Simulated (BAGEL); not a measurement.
# [CH3BNO2]− (SMILES N#C[BH-](O)O): HF/3-21G (density fitting with qzvpp-jkfit)

Aim: the energy change on altering one bond length of [CH3BNO2]− at HF/3-21G (density fitting with qzvpp-jkfit), from 2 runs. 

The results are computed with BAGEL 1.2.2.

6 further runs of the same task are left out: 6 that didn't finish.

## Step 1: The structure to begin with

[CH3BNO2]−: 8 atoms, total charge -1, spin state singlet. As SMILES, `N#C[BH-](O)O`. Geometry: relaxed at GFN2-xTB. This is one conformer, not always the lowest.

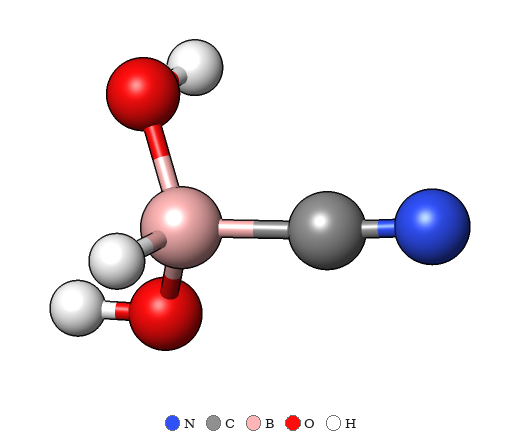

The structure, seen from a chosen angle (nitrogen blue, carbon grey, boron pink, oxygen red, hydrogen white).

## Step 2: The energy at HF/3-21G (density fitting with qzvpp-jkfit)

Input file job.json:

```json
{ "bagel" : [

{
  "title" : "molecule",
  "basis" : "3-21g",
  "df_basis" : "qzvpp-jkfit",
  "angstrom" : true,
  "geometry" : [
    { "atom" : "N", "xyz" : [    1.573620,   -1.456890,    1.448180 ] },
    { "atom" : "C", "xyz" : [    0.859680,   -0.721240,    0.916230 ] },
    { "atom" : "B", "xyz" : [   -0.040770,    0.331500,    0.143970 ] },
    { "atom" : "O", "xyz" : [    0.506660,    0.546850,   -1.236450 ] },
    { "atom" : "O", "xyz" : [   -1.436340,   -0.221500,    0.091390 ] },
    { "atom" : "H", "xyz" : [    0.008410,    1.410160,    0.720920 ] },
    { "atom" : "H", "xyz" : [    0.481710,   -0.300990,   -1.680230 ] },
    { "atom" : "H", "xyz" : [   -1.952960,    0.412120,   -0.404000 ] }
  ]
},
{
  "title" : "hf",
  "charge" : -1
},
{
  "title" : "print",
  "file" : "orbitals.molden",
  "orbitals" : true
}

]}
```

Launch:

```sh
$ BAGEL_NUM_THREADS=1 BAGEL job.json > job.out
```

Standard output:

```text
* using 1 threads per process

  ===============================================================
  ===============================================================

  *** Geometry ***

  { "atom" : "N", "xyz" : [      2.973711,     -2.753123,      2.736664 ] },
  { "atom" : "C", "xyz" : [      1.624560,     -1.362946,      1.731424 ] },
  { "atom" : "B", "xyz" : [     -0.077044,      0.626444,      0.272064 ] },
  { "atom" : "O", "xyz" : [      0.957449,      1.033397,     -2.336552 ] },
  { "atom" : "O", "xyz" : [     -2.714289,     -0.418574,      0.172702 ] },
  { "atom" : "H", "xyz" : [      0.015893,      2.664816,      1.362341 ] },
  { "atom" : "H", "xyz" : [      0.910300,     -0.568789,     -3.175175 ] },
  { "atom" : "H", "xyz" : [     -3.690560,      0.778794,     -0.763449 ] },

  Number of auxiliary basis functions:      435

  Since a DF basis is specified, we compute 2- and 3-index integrals:
    o Being stored without compression. Storage requirement is 0.009 GB

  Number of basis functions:       51
  Number of electrons      :       37

    * METHOD: MOLECULE                             0.14

  *** RHF ***

  === Nuclear Repulsion ===
   142.8156377001

      * DIIS with orbital gradients will be used.

  === RHF iteration (3-21g) ===
      0       -266.84406211          0.03587021           0.02
      1       -267.00250585          0.02310773           0.02
      2       -267.08699017          0.00364840           0.02
      3       -267.08956566          0.00184516           0.02
      4       -267.09022268          0.00019494           0.02
      5       -267.09024157          0.00006117           0.02
      6       -267.09024337          0.00001722           0.02
      7       -267.09024353          0.00000458           0.02
      8       -267.09024354          0.00000279           0.02
      9       -267.09024354          0.00000155           0.02
     10       -267.09024355          0.00000082           0.02
     11       -267.09024355          0.00000030           0.02
     12       -267.09024355          0.00000011           0.02
     13       -267.09024355          0.00000004           0.02
     14       -267.09024355          0.00000001           0.02
     15       -267.09024355          0.00000000           0.02
    * SCF iteration converged.

    * Permanent dipole moment:
           (    0.677788,    -0.008956,     0.927526) a.u.

    * METHOD: HF                                   0.47

    * METHOD: PRINT                                0.01

  ===============================================================
```

Wall time 0.72 s (1 thread of Arm Neoverse V1, shared host).

## Step 3: The distorted shape, same level

Input file input.json:

```json
{ "bagel" : [

{
  "title" : "molecule",
  "basis" : "3-21g",
  "df_basis" : "qzvpp-jkfit",
  "angstrom" : "true",
  "geometry" : [
    { "atom" : "N", "xyz" : [       1.680730,      -1.567257,       1.527987 ] },
    { "atom" : "C", "xyz" : [       0.859680,      -0.721240,       0.916230 ] },
    { "atom" : "B", "xyz" : [      -0.040770,       0.331500,       0.143970 ] },
    { "atom" : "O", "xyz" : [       0.506660,       0.546850,      -1.236450 ] },
    { "atom" : "O", "xyz" : [      -1.436340,      -0.221500,       0.091390 ] },
    { "atom" : "H", "xyz" : [       0.008410,       1.410160,       0.720920 ] },
    { "atom" : "H", "xyz" : [       0.481710,      -0.300990,      -1.680230 ] },
    { "atom" : "H", "xyz" : [      -1.952960,       0.412120,      -0.404000 ] }
  ]
},

{
  "title" : "hf",
  "charge" : -1
},

{
  "title" : "print",
  "file" : "orbitals.molden",
  "orbitals" : "true"
}

]}
```

Launch:

```sh
$ BAGEL_NUM_THREADS=1 BAGEL input.json > input.out
```

Standard output:

```text
* using 1 threads per process

  ===============================================================
  ===============================================================

  *** Geometry ***

  { "atom" : "N", "xyz" : [      3.176119,     -2.961686,      2.887477 ] },
  { "atom" : "C", "xyz" : [      1.624560,     -1.362946,      1.731424 ] },
  { "atom" : "B", "xyz" : [     -0.077044,      0.626444,      0.272064 ] },
  { "atom" : "O", "xyz" : [      0.957449,      1.033397,     -2.336552 ] },
  { "atom" : "O", "xyz" : [     -2.714289,     -0.418574,      0.172702 ] },
  { "atom" : "H", "xyz" : [      0.015893,      2.664816,      1.362341 ] },
  { "atom" : "H", "xyz" : [      0.910300,     -0.568789,     -3.175175 ] },
  { "atom" : "H", "xyz" : [     -3.690560,      0.778794,     -0.763449 ] },

  Number of auxiliary basis functions:      435

  Since a DF basis is specified, we compute 2- and 3-index integrals:
    o Being stored without compression. Storage requirement is 0.009 GB

  Number of basis functions:       51
  Number of electrons      :       37

    * METHOD: MOLECULE                             0.14

  *** RHF ***

  === Nuclear Repulsion ===
   139.0515640040

      * DIIS with orbital gradients will be used.

  === RHF iteration (3-21g) ===
      0       -266.77132151          0.03717490           0.03
      1       -266.88274780          0.03022172           0.03
      2       -267.02138144          0.00690090           0.02
      3       -267.02970919          0.00210909           0.03
      4       -267.03066832          0.00028037           0.02
      5       -267.03070702          0.00010029           0.03
      6       -267.03071250          0.00003871           0.03
      7       -267.03071345          0.00001315           0.03
      8       -267.03071356          0.00000881           0.02
      9       -267.03071360          0.00000634           0.03
     10       -267.03071365          0.00000386           0.02
     11       -267.03071366          0.00000191           0.02
     12       -267.03071367          0.00000064           0.03
     13       -267.03071367          0.00000029           0.03
     14       -267.03071367          0.00000013           0.03
     15       -267.03071367          0.00000005           0.02
     16       -267.03071367          0.00000002           0.02
     17       -267.03071367          0.00000002           0.03
     18       -267.03071367          0.00000001           0.02
    * SCF iteration converged.

    * Permanent dipole moment:
           (    0.764069,    -0.107595,     1.001766) a.u.

    * METHOD: HF                                   0.58

    * METHOD: PRINT                                0.01

  ===============================================================
```

It took 0.85 s on 1 thread of Arm Neoverse V1, shared host.

## Step 4: What came out

Level: HF/3-21G (density fitting with qzvpp-jkfit).

```
                                                              quantity          value
                                             first shape: total energy  -267.09024 Eh
                                              first shape: HOMO energy       -5.62 eV
                                              first shape: LUMO energy       11.17 eV
    first shape: HOMO–LUMO gap (to an unbound level, set by the basis)       16.79 eV
                                         distorted shape: total energy  -267.03071 Eh
                                          distorted shape: HOMO energy       -5.42 eV
                                          distorted shape: LUMO energy        9.70 eV
distorted shape: HOMO–LUMO gap (to an unbound level, set by the basis)       15.12 eV
     energy change with the N1–C2 bond stretched from 1.155 to 1.328 Å       1.620 eV
```

In words: With the N1–C2 bond stretched from 1.155 to 1.328 Å the energy rises by 1.62 eV (156 kJ/mol). The first shape isn't relaxed at this level, so the change isn't measured from a minimum.
